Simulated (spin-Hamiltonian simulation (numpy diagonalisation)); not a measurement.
# A muon and one ¹⁹F nucleus

Without an applied field, a muon's spin precesses in the fields of nearby nuclear moments. The curve is computed for a muon at rest with one ¹⁹F nucleus 1.22 Å away, averaged over a powder.

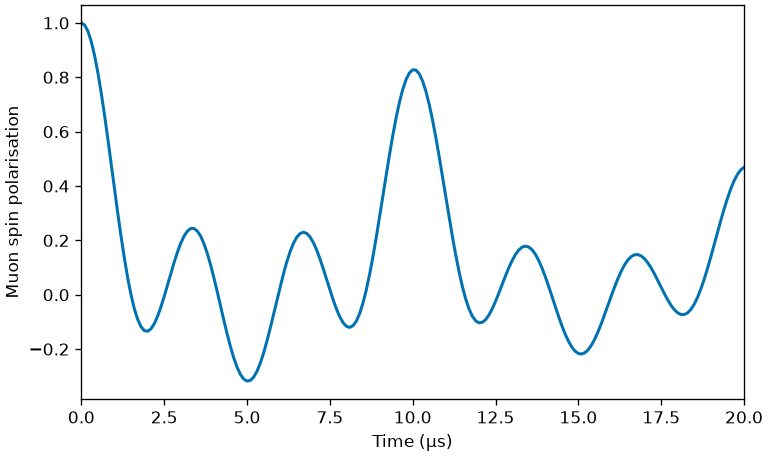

The polarisation first falls to −0.13 at 2.0 µs. Three frequencies in the ratio 1 : 2 : 3 make up the signal, 0.099, 0.199 and 0.298 MHz. The middle one is the dipolar frequency (μ₀/4π) h γ_μ γ_n / r³ with both γ in Hz/T, so the distance follows from it: 1.22 Å. For this arrangement of nuclei a share of 0.17 doesn't oscillate. The whole curve is multiplied by a slow Gaussian damping (0.061 µs⁻¹) that stands for all other nuclei, so it tends to zero at long times.
